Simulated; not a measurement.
# Nudged elastic band of C₂H₁₀AlNSi

C₂H₁₀AlNSi, computed with RKS BLYP/def2-SVP.

It belongs to a series of runs on one base structure; here: band between the two ends. Figures and captions count atoms from 1; the log counts them from 0 in places.

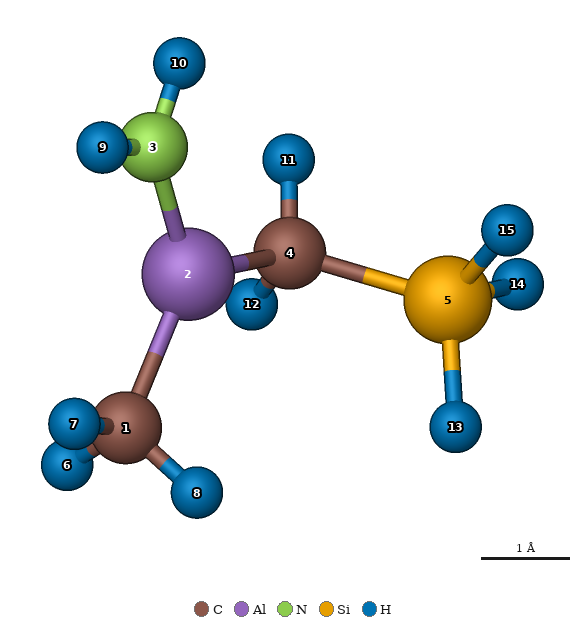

Figure 1. The starting structure (ball-and-stick view, seen at a tilt; atoms are numbered from 1 in the order of the input). Sticks mark near contacts.

The input
```yaml
crystal:
  periodic: [false, false, false]
  atoms:
    - { symbol: C, position_ang: [-2.158202, 0.360231, -0.787252] }
    - { symbol: Al, position_ang: [-0.38071, -0.484525, -0.632916] }
    - { symbol: "N", position_ang: [0.386159, -1.185561, -2.095068] }
    - { symbol: C, position_ang: [0.611281, -0.597419, 1.078792] }
    - { symbol: Si, position_ang: [1.456778, 0.991453, 1.66937] }
    - { symbol: H, position_ang: [-2.913068, -0.17566, -0.171314] }
    - { symbol: H, position_ang: [-2.538664, 0.382466, -1.829612] }
    - { symbol: H, position_ang: [-2.140205, 1.407486, -0.415543] }
    - { symbol: H, position_ang: [-0.02064, -1.169987, -3.034893] }
    - { symbol: H, position_ang: [1.295312, -1.655741, -2.129047] }
    - { symbol: H, position_ang: [1.384483, -1.394425, 1.011161] }
    - { symbol: H, position_ang: [-0.101172, -0.909578, 1.875613] }
    - { symbol: H, position_ang: [0.45582, 2.104997, 1.821497] }
    - { symbol: H, position_ang: [2.151802, 0.828251, 2.99523] }
    - { symbol: H, position_ang: [2.489026, 1.447313, 0.673282] }
basis:
  gaussian: { orbitals: def2-SVP }
hamiltonian:
  xc: blyp
neb:
  order_check: false
  images: 6
  f_tol: 0.05
  max_iterations: 60
  initial_path: idpp
  climbing: false
  final_atoms:
    - { symbol: C, position_ang: [-2.1412355, 0.37681974, -0.77636414] }
    - { symbol: Al, position_ang: [-0.39027714, -0.51892798, -0.60647968] }
    - { symbol: "N", position_ang: [0.32087263, -1.33074013, -2.03922892] }
    - { symbol: C, position_ang: [0.63855836, -0.5610481, 1.08667103] }
    - { symbol: Si, position_ang: [1.46949148, 1.05937219, 1.60896014] }
    - { symbol: H, position_ang: [-2.57754416, 0.2871824, -1.79310243] }
    - { symbol: H, position_ang: [-2.06035899, 1.4608701, -0.54268706] }
    - { symbol: H, position_ang: [-2.88157123, -0.04111892, -0.05949981] }
    - { symbol: H, position_ang: [1.21651172, -1.82675708, -2.06560208] }
    - { symbol: H, position_ang: [-0.1067539, -1.35983891, -2.96959596] }
    - { symbol: H, position_ang: [1.42196878, -1.34879941, 1.0285855] }
    - { symbol: H, position_ang: [-0.05229974, -0.85762406, 1.90831128] }
    - { symbol: H, position_ang: [0.4508686, 2.15638846, 1.76363387] }
    - { symbol: H, position_ang: [2.20838925, 0.94431208, 2.91598139] }
    - { symbol: H, position_ang: [2.46137983, 1.50921063, 0.56971687] }
```

Launched with:
```bash
dft run input.yaml --threads 2 --pin off --max-ram 3072MiB --backend cpu --events-out ev --progress --plain --runs-dir out
```

Output
```
Engine: dft, x86_64-unknown-linux-gnu
Functional definition: BLYP
  parameter beta = 0.0042
  parameter a = 0.04918
  parameter b = 0.132
  parameter c = 0.2533
  parameter d = 0.349
  exchange = b88_x(beta = beta)
  correlation = lyp_c(a = a, b = b, c = c, d = d)
1457 factors; their error is unknown
mean field evaluation 1: about -18168.4203 eV, gradient 1.0e2 eV
mean field evaluation 2: about -18105.8109 eV, gradient 1.6e2 eV
mean field evaluation 4: about -18192.5449 eV, gradient 1.9e1 eV
mean field evaluation 8: about -18193.4206 eV, gradient 3.6e-1 eV
mean field evaluation 16: about -18193.3397 eV, gradient 1.2e-3 eV
mean field -18193.33966626 eV, -668.5929008466 hartree, gradient 3.8e-5 eV, S^2 0.000000; 0 other end points of the search recorded, 0 dependent functions left out
the calculation of the forces begins
reference -18193.34008055 eV, -668.5929160714 hartree; 28, 28 occupied and 100, 100 virtual orbitals, 1457 factors
1457 factors; their error is unknown
mean field evaluation 32: about -18193.3397 eV, gradient 4.3e-2 eV
mean field -18193.33972978 eV, -668.5929031809 hartree, gradient 3.6e-5 eV, S^2 0.000000; 0 other end points of the search recorded, 0 dependent functions left out
[... from here on the field's lines of each further geometry are left out, up to the last ...]
NEB iter   1: max|band force component| = 7.176e-1 eV/Å  barrier→ = 0.5132 eV  barrier← = 0.5133 eV  Δτ_max = 0.1980 Å  (240 SCF iters)
NEB iter   2: max|band force component| = 2.641e-1 eV/Å  barrier→ = 0.4201 eV  barrier← = 0.4202 eV  Δτ_max = 0.1976 Å  (175 SCF iters)
NEB iter   3: max|band force component| = 2.586e-1 eV/Å  barrier→ = 0.3961 eV  barrier← = 0.3961 eV  Δτ_max = 0.1687 Å  (172 SCF iters)
NEB iter   4: max|band force component| = 3.392e-1 eV/Å  barrier→ = 0.4001 eV  barrier← = 0.4002 eV  Δτ_max = 0.0852 Å  (178 SCF iters)
NEB iter   5: max|band force component| = 2.155e-1 eV/Å  barrier→ = 0.3909 eV  barrier← = 0.3910 eV  Δτ_max = 0.0296 Å  (184 SCF iters)
the calculation of the forces begins
reference -18193.33485851 eV, -668.5927241649 hartree; 28, 28 occupied and 100, 100 virtual orbitals, 1457 factors
1457 factors; their error is unknown
mean field evaluation 480: about -18192.9509 eV, gradient 8.7e-6 eV
mean field -18192.95093712 eV, -668.5786153142 hartree, gradient 8.7e-6 eV, S^2 0.000000; 1 other end points of the search recorded, 0 dependent functions left out
the calculation of the forces begins
reference -18192.95136067 eV, -668.5786308794 hartree; 28, 28 occupied and 100, 100 virtual orbitals, 1457 factors
NEB iter   6: max|band force component| = 4.256e-2 eV/Å  barrier→ = 0.3887 eV  barrier← = 0.3888 eV  Δτ_max = 0.0000 Å  (374 SCF iters)
```

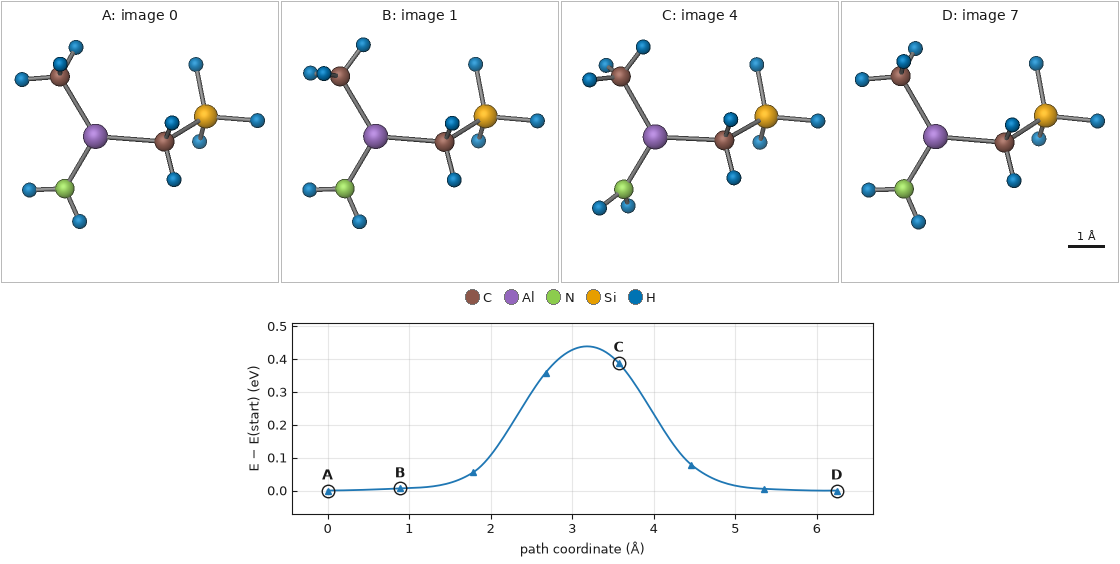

Figure 2. Images of the last band (counted from 0; ball-and-stick, seen at a tilt) above the energy along the path; the line is a cubic interpolation that uses the forces. The highest image is number 4, 0.389 eV above the start and 0.389 eV above the end; start and end have the same energy. The path is 6.25 Å long. The band converged in 6 iterations.

```
Total energy: -18192.95136067 eV, -668.5786308794 hartree
Atom 0 at    -2.276231    -0.124646    -0.380482 Å, force     0.008184    -0.030381    -0.018007 eV/Å
Atom 1 at    -0.390769    -0.709650    -0.382354 Å, force    -0.004331    -0.022669    -0.023168 eV/Å
Atom 2 at     0.227775    -1.768685    -1.714575 Å, force    -0.016011     0.014837     0.016364 eV/Å
Atom 3 at     0.828407    -0.132368     1.068101 Å, force    -0.017893     0.013647     0.008729 eV/Å
Atom 4 at     1.544579     1.614013     0.982281 Å, force     0.016283     0.018378    -0.000866 eV/Å
Atom 5 at    -2.991357    -0.972806    -0.437655 Å, force    -0.018860    -0.021674     0.003373 eV/Å
Atom 6 at    -2.454474     0.483147    -1.296982 Å, force     0.004618    -0.018180     0.024606 eV/Å
Atom 7 at    -2.553925     0.500926     0.491459 Å, force    -0.016197    -0.006755     0.038970 eV/Å
Atom 8 at     0.910343    -1.505873    -2.429254 Å, force     0.189580    -0.006306     0.091148 eV/Å
Atom 9 at    -0.022630    -2.749814    -1.857598 Å, force    -0.183363    -0.004131    -0.099743 eV/Å
Atom 10 at     1.668534    -0.856942     1.136435 Å, force     0.008792     0.010387    -0.014907 eV/Å
Atom 11 at     0.254823    -0.202046     2.021726 Å, force     0.005899     0.012135    -0.019559 eV/Å
Atom 12 at     0.439516     2.635237     0.980139 Å, force     0.006974     0.015222    -0.004968 eV/Å
Atom 13 at     2.458741     1.937268     2.133787 Å, force     0.006988     0.011697     0.000129 eV/Å
Atom 14 at     2.334669     1.801541    -0.285728 Å, force     0.009336     0.013795    -0.002103 eV/Å
Dipole moment:    -0.046856    -0.326780    -0.116290 e Å
this run last wrote the band of iteration 6 to [file]
```

The last band as extended XYZ (Å, eV, eV/Å)
```
15
Properties=species:S:1:pos:R:3:forces:R:3 image=0 energy=-18193.33967
C    -2.1582    0.3602   -0.7873    0.0003  -0.0008  -0.0003
Al   -0.3807   -0.4845   -0.6329    0.0003   0.0018   0.0012
N     0.3862   -1.1856   -2.0951    0.0004  -0.0004   0.0001
C     0.6113   -0.5974    1.0788    0.0022  -0.0006   0.0010
Si    1.4568    0.9915    1.6694   -0.0013   0.0015  -0.0007
H    -2.9131   -0.1757   -0.1713   -0.0008   0.0009   0.0003
H    -2.5387    0.3825   -1.8296   -0.0012  -0.0004   0.0003
H    -2.1402    1.4075   -0.4155   -0.0001   0.0006  -0.0010
H    -0.0206   -1.1700   -3.0349   -0.0002   0.0000  -0.0014
H     1.2953   -1.6557   -2.1290    0.0004  -0.0001  -0.0001
H     1.3845   -1.3944    1.0112   -0.0002  -0.0008   0.0002
H    -0.1012   -0.9096    1.8756    0.0002  -0.0005   0.0002
H     0.4558    2.1050    1.8215    0.0004  -0.0001   0.0003
H     2.1518    0.8283    2.9952   -0.0002  -0.0007  -0.0003
H     2.4890    1.4473    0.6733   -0.0003  -0.0004   0.0003
15
Properties=species:S:1:pos:R:3:forces:R:3 image=1 energy=-18193.33323
C    -2.1840    0.2562   -0.7351   -0.0092   0.0015   0.0068
Al   -0.3857   -0.5429   -0.5694    0.0009  -0.0018   0.0014
N     0.3437   -1.3512   -1.9952    0.0025  -0.0029  -0.0015
C     0.6674   -0.4993    1.1085   -0.0027   0.0092  -0.0031
Si    1.4794    1.1620    1.5233    0.0018  -0.0095   0.0019
H    -2.9769   -0.4943   -0.5217    0.0062   0.0010   0.0032
H    -2.3829    0.6499   -1.7541   -0.0021  -0.0050  -0.0071
H    -2.3344    1.0905   -0.0182   -0.0005   0.0044  -0.0049
H    -0.0843   -1.4082   -2.9238   -0.0058   0.0005  -0.0011
H     1.2498   -1.8279   -2.0128    0.0050   0.0022   0.0000
H     1.4616   -1.2773    1.0782    0.0030   0.0010  -0.0011
H    -0.0070   -0.7604    1.9550    0.0005   0.0005   0.0022
H     0.4437    2.2483    1.6329    0.0011   0.0002  -0.0013
H     2.2433    1.1372    2.8206   -0.0009  -0.0027   0.0028
H     2.4442    1.5667    0.4411    0.0000   0.0013   0.0017
15
Properties=species:S:1:pos:R:3:forces:R:3 image=2 energy=-18193.28471
C    -2.2018    0.1540   -0.6425   -0.0213   0.0118   0.0056
Al   -0.3855   -0.6079   -0.4978   -0.0005  -0.0071  -0.0106
N     0.3061   -1.5103   -1.8898   -0.0086   0.0180   0.0483
C     0.7170   -0.4062    1.1353   -0.0078   0.0078   0.0033
Si    1.4895    1.3172    1.3294    0.0035  -0.0248   0.0153
H    -2.9447   -0.6577   -0.8061    0.0083   0.0129  -0.0098
H    -2.3170    0.8616   -1.4908    0.0068   0.0070  -0.0243
H    -2.5062    0.6936    0.2785    0.0136   0.0142  -0.0091
H    -0.0108   -1.4449   -2.8602   -0.1366  -0.0764  -0.0207
H     1.0799   -2.1776   -1.8415    0.1407   0.0740   0.0054
H     1.5389   -1.1549    1.1520    0.0068  -0.0068  -0.0015
H     0.0890   -0.5863    2.0366    0.0019  -0.0100  -0.0025
H     0.4225    2.3771    1.3881   -0.0021  -0.0078  -0.0045
H     2.3206    1.4497    2.5777    0.0002  -0.0047   0.0048
H     2.3804    1.6421    0.1604   -0.0048  -0.0079   0.0004
15
Properties=species:S:1:pos:R:3:forces:R:3 image=4 energy=-18192.95094
C    -2.2762   -0.1246   -0.3805    0.0082  -0.0304  -0.0180
Al   -0.3908   -0.7097   -0.3824   -0.0043  -0.0227  -0.0232
N     0.2278   -1.7687   -1.7146   -0.0160   0.0148   0.0164
C     0.8284   -0.1324    1.0681   -0.0179   0.0136   0.0087
Si    1.5446    1.6140    0.9823    0.0163   0.0184  -0.0009
H    -2.9914   -0.9728   -0.4377   -0.0189  -0.0217   0.0034
H    -2.4545    0.4831   -1.2970    0.0046  -0.0182   0.0246
H    -2.5539    0.5009    0.4915   -0.0162  -0.0068   0.0390
H     0.9103   -1.5059   -2.4293    0.1896  -0.0063   0.0911
H    -0.0226   -2.7498   -1.8576   -0.1834  -0.0041  -0.0997
H     1.6685   -0.8569    1.1364    0.0088   0.0104  -0.0149
H     0.2548   -0.2020    2.0217    0.0059   0.0121  -0.0196
H     0.4395    2.6352    0.9801    0.0070   0.0152  -0.0050
H     2.4587    1.9373    2.1338    0.0070   0.0117   0.0001
H     2.3347    1.8015   -0.2857    0.0093   0.0138  -0.0021
15
Properties=species:S:1:pos:R:3:forces:R:3 image=5 energy=-18193.26097
C    -2.3024   -0.2495   -0.2812   -0.0196  -0.0076   0.0067
Al   -0.3912   -0.7465   -0.3046    0.0075  -0.0028  -0.0174
N     0.2104   -1.8813   -1.5622    0.0088   0.0137   0.0207
C     0.8987   -0.0208    1.0117   -0.0056   0.0072   0.0175
Si    1.5388    1.7441    0.7902   -0.0014   0.0140  -0.0147
H    -2.9918   -1.1199   -0.2620   -0.0058  -0.0225  -0.0046
H    -2.5440    0.3218   -1.2052   -0.0028  -0.0119   0.0145
H    -2.5626    0.4014    0.5792   -0.0009  -0.0191   0.0117
H     1.1747   -1.9471   -1.8977    0.1014  -0.0860   0.1379
H    -0.3545   -2.5658   -2.0702   -0.1200   0.0876  -0.1291
H     1.7708   -0.7063    1.0894    0.0103   0.0048  -0.0165
H     0.3791   -0.0565    1.9978    0.0189  -0.0016  -0.0142
H     0.3964    2.7228    0.7676    0.0006   0.0119  -0.0037
H     2.4766    2.1696    1.8891   -0.0009   0.0050  -0.0048
H     2.2791    1.8833   -0.5127    0.0095   0.0073  -0.0041
15
Properties=species:S:1:pos:R:3:forces:R:3 image=6 energy=-18193.33444
C    -2.2911   -0.3067   -0.1929   -0.0034   0.0077   0.0019
Al   -0.3735   -0.7782   -0.2172    0.0023   0.0037  -0.0014
N     0.1997   -2.0188   -1.3792    0.0026  -0.0061  -0.0052
C     0.9673    0.0629    0.9742    0.0045  -0.0063   0.0133
Si    1.4762    1.8442    0.5821   -0.0021   0.0073  -0.0040
H    -2.9430   -1.1549   -0.4898   -0.0019  -0.0009  -0.0069
H    -2.5030    0.5253   -0.9003    0.0051   0.0006   0.0046
H    -2.6246    0.0387    0.8084   -0.0028  -0.0049   0.0011
H     1.1690   -2.3275   -1.4966    0.0042  -0.0009   0.0071
H    -0.3956   -2.5233   -2.0426   -0.0058   0.0033  -0.0018
H     1.8888   -0.5600    0.9988   -0.0020  -0.0016  -0.0020
H     0.5540    0.0603    2.0086    0.0022  -0.0020  -0.0030
H     0.2789    2.7557    0.5732   -0.0023  -0.0001   0.0012
H     2.4577    2.4011    1.5794   -0.0005   0.0028  -0.0037
H     2.1173    1.9304   -0.7769   -0.0002  -0.0026  -0.0014
15
Properties=species:S:1:pos:R:3:forces:R:3 image=7 energy=-18193.33973
C    -2.2135    0.2504   -0.6075   -0.0062   0.0031   0.0037
Al   -0.4633   -0.6407   -0.4075    0.0005   0.0005   0.0009
N     0.0685   -1.8161   -1.6537    0.0027  -0.0040  -0.0105
C     0.7550   -0.2926    1.1161    0.0024   0.0032   0.0018
Si    1.6566    1.3736    1.1112   -0.0025  -0.0021  -0.0021
H    -2.7659   -0.0768   -1.5130    0.0023   0.0026   0.0049
H    -2.0956    1.3543   -0.6697   -0.0020  -0.0088  -0.0003
H    -2.8694    0.0569    0.2694    0.0047   0.0022  -0.0078
H     0.9502   -2.3372   -1.6505   -0.0002   0.0013   0.0051
H    -0.4647   -2.0633   -2.4927   -0.0020   0.0032   0.0040
H     1.5187   -1.0993    1.1760   -0.0015   0.0008  -0.0002
H     0.1616   -0.3441    2.0572    0.0007  -0.0002  -0.0013
H     0.6734    2.5129    1.0908    0.0022  -0.0016  -0.0004
H     2.5413    1.5647    2.3146    0.0000   0.0003  -0.0002
H     2.5251    1.5064   -0.1112   -0.0011  -0.0003   0.0023
```

Key numbers

| quantity | value |
| --- | --- |
| outcome | converged |
| highest image above the start | 0.389 eV |
| highest image above the end | 0.389 eV |
| hardware | 2 threads of INTEL XEON PLATINUM @ 2.30GHz (Emerald Rapids), 24 GiB of memory available, shared host |
| wall time | 69 s (CPU time 2.2 min) |
| peak memory | 0.19 GiB |

Notes

Whether the highest image is a saddle point, and of what order, was not checked.
